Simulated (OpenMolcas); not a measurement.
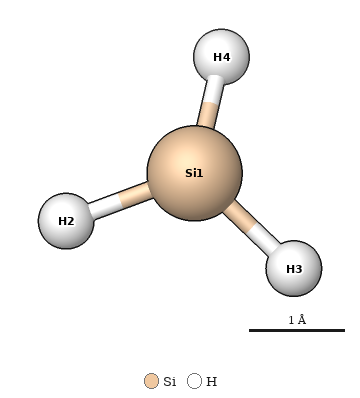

**Figure 1.** The structure (ball-and-stick view, seen at a tilt; atoms are numbered from 1 in the order of the input). Bond lengths as drawn: H–Si 1.45 Å.

Single-point calculation of SiH3

SiH3, multiplicity 2, SMILES [SiH3], computed with CASPT2/3-21G (OpenMolcas 26.06).

The geometry comes from this level: GFN2-xTB.

Input:
```
&GATEWAY
  BasLib
  $CurrDir
  Coord
  4
  angstrom
  Si       0.206560      -0.018900      -0.115090
  H        0.587110       0.661780       1.105640
  H       -0.194960      -1.401590       0.043390
  H       -0.598710       0.758710      -1.033940
  Basis
  3-21G
  Group
  NoSym

&SEWARD

&RASSCF
  FileOrb
  $CurrDir/step2.RasOrb
  Spin
  2
  Nactel
  7 0 0
  Inactive
  5
  Ras2
  7
  OrbListing
  Nothing

&CASPT2
  IPEA
  0.25
  Imaginary
  0.1
  Frozen
  5
```

Machine: 1 thread of Arm Neoverse V2, 24 GiB of memory available, shared host.

Run as:
```bash
export MOLCAS_MEM=1860
pymolcas step3.input > step3.log
```

What the program printed:
```
--- Start Module: gateway ---

                                              &GATEWAY

                       available to each process: 1.9 GB of memory, 1 thread

 Basis Set     1 Label: SI.3-21G
 Basis set is read from library:.
 basistype.tbl is not found

 Basis Set     2 Label: H.3-21G
 Basis set is read from library:.
 basistype.tbl is not found

++    Symmetry information:
      ---------------------

                    Character Table for C1

                             E
                    a        1  x, y, xy, Rz, z, xz, Ry, yz, Rx, I
--

++    Basis set information:
      ----------------------

      Basis set label: SI.3-21G.........

      Electronic valence basis set:
      ------------------
      Associated Effective Charge  14.000000 au
      Associated Actual Charge     14.000000 au
      Nuclear Model: Point charge

      Shell  nPrim  nBasis  Cartesian Spherical Contaminant
         s       9       4        X
         p       6       3        X

      Basis set label: H.3-21G.........

      Electronic valence basis set:
      ------------------
      Associated Effective Charge   1.000000 au
      Associated Actual Charge      1.000000 au
      Nuclear Model: Point charge

      Shell  nPrim  nBasis  Cartesian Spherical Contaminant
         s       3       2        X
--

++    Molecular structure info:
      -------------------------

                    ************************************************
                    **** Cartesian Coordinates / bohr, angstrom ****
                    ************************************************

     Center  Label                x              y              z                     x              y              z
        1      SI1              0.390342      -0.035716      -0.217489              0.206560      -0.018900      -0.115090
        2      H2               1.109477       1.250583       2.089357              0.587110       0.661780       1.105640
        3      H3              -0.368421      -2.648621       0.081995             -0.194960      -1.401590       0.043390
        4      H4              -1.131398       1.433754      -1.953863             -0.598710       0.758710      -1.033940

                    ***************************************
                    *    InterNuclear Distances / bohr    *
                    ***************************************

               1 SI1           2 H2            3 H3            4 H4
    1 SI1      0.000000
    2 H2       2.737381        0.000000
    3 H3       2.737277        4.627902        0.000000
    4 H4       2.736792        4.626305        4.625218        0.000000

                    *******************************************
                    *    InterNuclear Distances / angstrom    *
                    *******************************************

               1 SI1           2 H2            3 H3            4 H4
    1 SI1      0.000000
    2 H2       1.448560        0.000000
    3 H3       1.448505        2.448980        0.000000
    4 H4       1.448248        2.448135        2.447560        0.000000

                    **************************************
                    *    Valence Bond Angles / degree    *
                    **************************************
                          Atom centers                 Phi
                      2 H2       1 SI1      3 H3       115.41
                      2 H2       1 SI1      4 H4       115.37
                      3 H3       1 SI1      4 H4       115.33
--

            Nuclear Potential Energy             15.99286863 au

--- Stop Module: gateway /rc=_RC_ALL_IS_WELL_ ---

--- Start Module: seward ---

                                              &SEWARD

                       available to each process: 1.9 GB of memory, 1 thread

               SEWARD will generate:
                  Multipole Moment integrals up to order  2
                  Kinetic Energy integrals
                  Nuclear Attraction integrals (point charge)
                  One-Electron Hamiltonian integrals
                  Velocity integrals
                  Orbital angular momentum around (  0.3396  -0.0311  -0.1892 )
                  Velocity quadrupole around (  0.3396  -0.0311  -0.1892 )
                  Two-Electron Repulsion integrals

                   Integrals are discarded if absolute value <: 1.00E-14
                   Integral cutoff threshold is set to       <: 1.00E-16

            Nuclear Potential Energy             15.99286863 au

      Basis set specifications :
      Symmetry species         a
      Basis functions           19

--- Stop Module: seward /rc=_RC_ALL_IS_WELL_ ---

--- Start Module: rasscf ---

                                              &RASSCF

                       available to each process: 1.9 GB of memory, 1 thread

      Header of the ONEINT file:
      --------------------------

      OrdInt status: non-squared

      Cartesian coordinates in angstrom:
      -----------------------------------------------------
      No.  Label        X            Y            Z
      -----------------------------------------------------
       1   SI1        0.20656000  -0.01890000  -0.11509000
       2   H2         0.58711000   0.66178000   1.10564000
       3   H3        -0.19496000  -1.40159000   0.04339000
       4   H4        -0.59871000   0.75871000  -1.03394000
      -----------------------------------------------------
      Nuclear repulsion energy =   15.99286863

++    Wave function specifications:
      -----------------------------

      Number of closed shell electrons          10
      Number of electrons in active shells       7
      Max number of holes in RAS1 space          0
      Max nr of electrons in RAS3 space          0
      Number of inactive orbitals                5
      Number of active orbitals                  7
      Number of secondary orbitals               7
      Spin quantum number                      0.5
      State symmetry                             1
--

++    Orbital specifications:
      -----------------------

      Symmetry species                           1
                                                 a
      Frozen orbitals                            0
      Inactive orbitals                          5
      Active orbitals                            7
      RAS1 orbitals                              0
      RAS2 orbitals                              7
      RAS3 orbitals                              0
      Secondary orbitals                         7
      Deleted orbitals                           0
      Number of basis functions                 19
--

++    CI expansion specifications:
      ----------------------------

      Number of CSFs                           784
      Number of determinants                  1225
      Number of root(s) required                 1
      Root chosen for geometry opt.              1
      CI root used                               1

      highest root included in the CI            1
      max. size of the explicit Hamiltonian    200
--

++    Optimization specifications:
      ----------------------------

      RASSCF algorithm: Conventional
      Maximum number of macro iterations       200
      Maximum number of SX iterations          100
      Threshold for RASSCF energy            1.000E-08
      Threshold for max MO rotation          1.000E-01
      Threshold for max BLB element          1.000E-04
      Level shift parameter                  5.000E-01
      Make Quasi-Newton update
--

      The MO-coefficients are taken from the file:
      step2.RasOrb
      Title: RASSCF average (pseudo-natural) orbitals

      Total molecular charge    0.00

      ************************************************************************************************************************
      *                                            Wave function control section                                             *
      ************************************************************************************************************************

                                         RASSCF iterations: Energy and convergence statistics
                                         ----------------------------------------------------

          iter iter root      energy       change     param      element    value   shift minimum  type update hh:mm:ss
 Nr of preliminary CI iterations:   4
        1   1    3    1  -289.12517785    0.00E+00  -7.28E-05    9  19 1  2.36E-05   0.00   0.00    SX    NO    0:00:00
        2   1    3    1  -289.12517785   -1.62E-09   1.93E-05    6  13 1 -2.37E-06   0.00   0.00    SX    NO    0:00:00
        3   1    2    1  -289.12517785   -8.86E-11   6.01E-06    6  13 1 -7.54E-07   0.00   0.00    SX    NO    0:00:00
        4   4    3    1  -289.12517796   -1.12E-07* -6.95E-05    9  19 1 -1.86E-05   0.00   0.00    SX    NO    0:00:00
        5   1    2    1  -289.12517796   -1.12E-09   2.58E-05    2  16 1 -1.67E-06   0.00   1.21    QN   YES    0:00:00
      Convergence after  5 iterations
        6   1    2    1  -289.12517796   -7.05E-11   2.58E-05    9  19 1  6.82E-07   0.00   1.21    QN   YES    0:00:00

      ************************************************************************************************************************
                                                      Wave function printout:
                       occupation of active orbitals, and spin coupling of open shells (u,d: Spin up or down)
      ************************************************************************************************************************

      Note: transformation to natural orbitals
      has been made, which may change the order of the CSFs.

      printout of CI-coefficients larger than  0.05 for root  1
      energy=    -289.125178
      conf/sym  1111111     Coeff  Weight
             1  222u000  -0.98028 0.96095
            80  220u200  -0.05093 0.00259
            88  220u002  -0.05209 0.00271
           104  u2duu0d   0.05037 0.00254
           110  202u020  -0.05085 0.00259
           115  202u002  -0.05224 0.00273
           123  ud2u0ud   0.05030 0.00253

      Natural orbitals and occupation numbers for root  1
      sym 1:   1.982683   1.971744   1.971750   1.000081   0.020460   0.020449   0.032833

      ************************************************************************************************************************
      *                                                    Final results                                                     *
      ************************************************************************************************************************

++    Final optimization conditions:
      ------------------------------

      Average CI energy                            -289.12517796
      RASSCF energy for state  1                   -289.12517796
      Super-CI energy                                -0.00000000
      RASSCF energy change                            0.00000000
      Max change in MO coefficients               4.841E-05
      Max non-diagonal density matrix element     2.577E-05
      Maximum BLB matrix element                  6.818E-07
      (orbital pair   9,  19 in symmetry   1)
      Norm of electronic gradient            1.025E-06
--

      Final state energy(ies):
      ------------------------

::    RASSCF root number  1 Total energy:   -289.12517796
      Von Neumann Entropy (Root   1) =  0.78545

      Mulliken population analysis for root number:  1
      -----------------------------------------------

++    Molecular charges:
      ------------------

      Mulliken charges per centre
      ---------------------------

                SI1     H2      H3      H4
      Total   13.5827  1.1391  1.1391  1.1391

      N-E      0.4173 -0.1391 -0.1391 -0.1391

      Total electronic charge=   17.000000

      Total            charge=   -0.000000
--

      Expectation values of various properties for root number:  1
      -----------------------------------------------------------

++    Molecular properties:
      ---------------------

      Charge (e):
                      =   -0.0000
      Dipole Moment (debye):
      Origin of the operator (angstrom)=    0.1797   -0.0164   -0.1001
                   X= -7.9598E-02               Y=  7.3594E-03               Z=  4.5497E-02           Total=  9.1978E-02
      Quadrupole Moment (debye*angstrom):
      Origin of the operator (angstrom)=    0.1797   -0.0164   -0.1001
                  XX= -1.6478E+01              XY=  6.3791E-03              XZ=  3.9121E-02              YY= -1.6408E+01
                  YZ= -3.7170E-03              ZZ= -1.6429E+01
      In traceless form (debye*angstrom)
                  XX= -5.9471E-02              XY=  9.5687E-03              XZ=  5.8681E-02              YY=  4.5460E-02
                  YZ= -5.5754E-03              ZZ=  1.4011E-02
--

      Mulliken spin population analysis for root number:  1
      ---------------------------------------------------

++    Molecular charges:
      ------------------

      Mulliken spin population per centre
      ---------------------------

                SI1     H2      H3      H4
      Total    1.0893 -0.0297 -0.0298 -0.0298

      Total electronic spin=    1.000000
--

      Average orbitals are written to the RASORB file
      Natural orbitals for root   1 are written to the RASORB.1 file
      Spin density orbitals for root   1 are written to the SPDORB.1 file

--- Stop Module: rasscf /rc=_RC_ALL_IS_WELL_ ---

--- Start Module: caspt2 ---

                                              &CASPT2

                       available to each process: 1.9 GB of memory, 1 thread

 ###############################################################################
 ###    WARNING: User changed nr of frozen orbitals.                         ###
 ###############################################################################

++    Wave function specifications:
      -----------------------------

      Number of closed shell electrons           0
      Number of electrons in active shells       7
      Max number of holes in RAS1 space          0
      Max number of electrons in RAS3 space      0
      Number of inactive orbitals                0
      Number of active orbitals                  7
      Number of secondary orbitals               7
      Spin quantum number                      0.5
      State symmetry                             1
      Number of CSFs                           784
      Number of CASSCF root(s) available         1
      CASPT2 state passed to geometry opt.       1
      A file JOBMIX will be created
      This is a CASSCF or RASSCF reference function
--

++    Orbital specifications:
      -----------------------

      Symmetry species                           1
                                                 a
      Frozen orbitals                            5
      Inactive orbitals                          0
      Active orbitals                            7
      Secondary orbitals                         7
      Deleted orbitals                           0
      Number of basis functions                 19
--

++    CASPT2 specifications:
      ----------------------

      Type of calculation                        SS-CASPT2
      Fock operator                              state-specific
      IPEA shift                                 0.25
      Real shift                                 0.00
      Imaginary shift                            0.10
      The input orbitals will be transformed to quasi-canonical
--

--------------------------------------------------------------------------------
 Estimated memory requirements:
  POLY3 :                   320654
  RHS:                      314190
  SIGMA :                   259604
  PRPCTL:                        0
 Available workspace:    232481720

++ CASPT2 computation for group   1

********************************************************************************
 Multi-State initialization phase begins for group   1
--------------------------------------------------------------------------------
********************************************************************************
 Compute H0 matrices for state    1
--------------------------------------------------------------------------------
--------------------------------------------------------------------------------
 H0 matrices have been computed.

********************************************************************************
  CASPT2 EQUATION SOLUTION
--------------------------------------------------------------------------------

  Total nr of CASPT2 parameters:
   Before reduction:        3626
   After  reduction:        3626

 Variance of |WF0>:       0.0384638920

 The contributions to the second order correlation energy in atomic units.
-----------------------------------------------------------------------------------------------------------------------------
  IT.      VJTU        VJTI        ATVX        AIVX        VJAI        BVAT        BJAT        BJAI        TOTAL       RNORM
-----------------------------------------------------------------------------------------------------------------------------
   1     0.000000    0.000000   -0.006547    0.000000    0.000000   -0.010491    0.000000    0.000000   -0.017038    0.006020
   2     0.000000    0.000000   -0.006800    0.000000    0.000000   -0.010587    0.000000    0.000000   -0.017387    0.000493
   3     0.000000    0.000000   -0.006801    0.000000    0.000000   -0.010588    0.000000    0.000000   -0.017389    0.000096
   4     0.000000    0.000000   -0.006801    0.000000    0.000000   -0.010587    0.000000    0.000000   -0.017387    0.000009
   5     0.000000    0.000000   -0.006801    0.000000    0.000000   -0.010587    0.000000    0.000000   -0.017387    0.000001
-----------------------------------------------------------------------------------------------------------------------------

  FINAL CASPT2 RESULT:

      Reference energy:        -289.1251779637
      E2 (Non-variational):      -0.0173873341
      Shift correction:          -0.0000416277
      E2 (Variational):          -0.0174289618
      Total energy:            -289.1426069255
      Residual norm:              0.0000002457
      Reference weight:           0.99166

      Contributions to the CASPT2 correlation energy
      Active & Virtual Only:         -0.0173873341
      One Inactive Excited:           0.0000000000
      Two Inactive Excited:           0.0000000000

++ Denominators, etc.
--------------------------------------------------------------------------------------------------------------
 Report on small energy denominators, large coefficients, and large energy contributions.
CASE  SYMM ACTIVE-MIX  NON-ACTIVE INDICES          DENOMINATOR     RHS VALUE       COEFFICIENT     CONTRIBUTION
--

   (Skipping property calculation,
    use PROP keyword to activate)
--

  Total CASPT2 energies:
::    CASPT2 Root  1     Total energy:   -289.14260693

  A NEW JOBIPH FILE NAMED 'JOBMIX' IS PREPARED.
********************************************************************************
--- Stop Module: caspt2 /rc=_RC_ALL_IS_WELL_ ---

.##################.
.# Happy landing! #.
.##################.

    Timing: Wall=1.92 User=1.25 System=0.42
```

Summary:

```csv
quantity,value
outcome,converged
total energy,−289.142607 hartree
CASSCF energy,−289.125178 hartree
basis functions,19
wall time,2.1 s
peak memory,0.37 GiB
```
